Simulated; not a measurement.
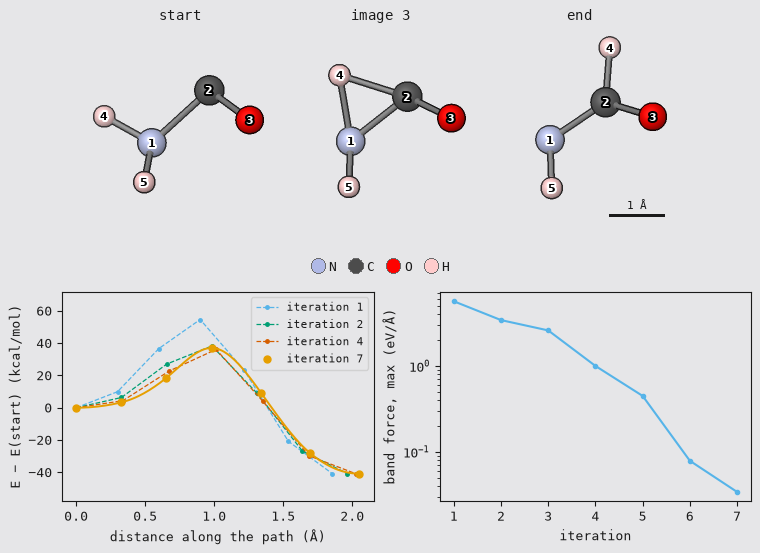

A nudged-elastic-band calculation for CH2NO (charge −1). Images are numbered from 0 (start) to 6 (end). The plot follows the band through its iterations. A ball-and-stick model, seen at a tilt.

Level of theory: RKS CAM-B3LYP/6-31G*.

The input:
```yaml
crystal:
  periodic: [false, false, false]
  atoms:
    - { symbol: "N", position_ang: [-0.432234, 0.100171, -0.439266] }
    - { symbol: C, position_ang: [0.946421, -0.339627, -0.0631] }
    - { symbol: O, position_ang: [0.910845, -0.930554, 1.033403] }
    - { symbol: H, position_ang: [-0.401727, 0.991738, -0.932577] }
    - { symbol: H, position_ang: [-1.023314, 0.178271, 0.40154] }
total_charge: -1
basis:
  gaussian: { orbitals: "6-31G*" }
hamiltonian:
  xc: cam_b3lyp
neb:
  order_check: false
  images: 5
  f_tol: 0.05
  max_iterations: 60
  final_atoms:
    - { symbol: "N", position_ang: [-0.95672775, 0.26656472, -0.14263405] }
    - { symbol: C, position_ang: [0.33965391, 0.04652159, -0.14532577] }
    - { symbol: O, position_ang: [1.07787536, -0.62956422, 0.61776066] }
    - { symbol: H, position_ang: [0.84451964, 0.57772517, -1.00275966] }
    - { symbol: H, position_ang: [-1.30533016, -0.26124826, 0.67295883] }
  initial_path:
    images:
      - { positions_ang: [[-0.432234, 0.100171, -0.439266], [0.946421, -0.339627, -0.0631], [0.910845, -0.930554, 1.033403], [-0.401727, 0.991738, -0.932577], [-1.023314, 0.178271, 0.40154]] }
      - { positions_ang: [[-0.52369213, 0.11254239, -0.38372214], [0.88168663, -0.2747354, -0.10076234], [0.94183495, -0.89033084, 0.98026435], [-0.18973321, 0.93676012, -0.95209772], [-1.11010524, 0.11576273, 0.45631785]] }
      - { positions_ang: [[-0.61515026, 0.12491377, -0.32817827], [0.81695227, -0.20984379, -0.13842468], [0.9728249, -0.85010767, 0.92712569], [0.02226058, 0.88178224, -0.97161843], [-1.19689649, 0.05325446, 0.5110957]] }
      - { positions_ang: [[-0.70660838, 0.13728516, -0.27263441], [0.7522179, -0.14495219, -0.17608703], [1.00381485, -0.80988451, 0.87398704], [0.23425436, 0.82680435, -0.99113915], [-1.28368773, -0.00925381, 0.56587355]] }
      - { positions_ang: [[-0.7899815, 0.18037835, -0.22930096], [0.61469657, -0.08112759, -0.16583327], [1.02850169, -0.74977775, 0.78857825], [0.43767612, 0.74377796, -0.99501265], [-1.29090188, -0.09325196, 0.60156864]] }
      - { positions_ang: [[-0.87335463, 0.22347153, -0.18596751], [0.47717524, -0.017303, -0.15557952], [1.05318852, -0.68967098, 0.70316945], [0.64109788, 0.66075156, -0.99888616], [-1.29811602, -0.17725011, 0.63726373]] }
      - { positions_ang: [[-0.95672775, 0.26656472, -0.14263405], [0.33965391, 0.04652159, -0.14532577], [1.07787536, -0.62956422, 0.61776066], [0.84451964, 0.57772517, -1.00275966], [-1.30533016, -0.26124826, 0.67295883]] }
```

Command:
```bash
dft run input.yaml --threads 1 --pin off --max-ram 2048MiB --backend cpu --events-out ev --progress --plain --runs-dir out
```

Q: Did the band converge, and can the barrier be trusted?

A: The result is final at these settings. The band converged in 7 iterations. The largest component of the band force went from 5.7 to 0.034 eV/Å. The climbing image converged on the top of the path. Its vibrational analysis gives one imaginary mode (1836i cm⁻¹), as a transition state must have. The first iteration put the highest image at 54.6 kcal/mol. The energy climbs by 37.0 kcal/mol to image 3 and then falls by 77.9 kcal/mol, so the end point sits at −40.9 kcal/mol.

Limits of the set-up: the basis has no diffuse functions, which an anion needs.

Wall time of the runs: CAM-B3LYP/6-31G* vibrational analysis, 61 s; CAM-B3LYP/6-31G* path search (5 atoms), 1.7 min. They ran on one thread of Intel Xeon at 2.5 GHz (Skylake/Cascade Lake). This isn't a like-for-like benchmark. The hosts were shared, so the times are rough. The program was a development build.
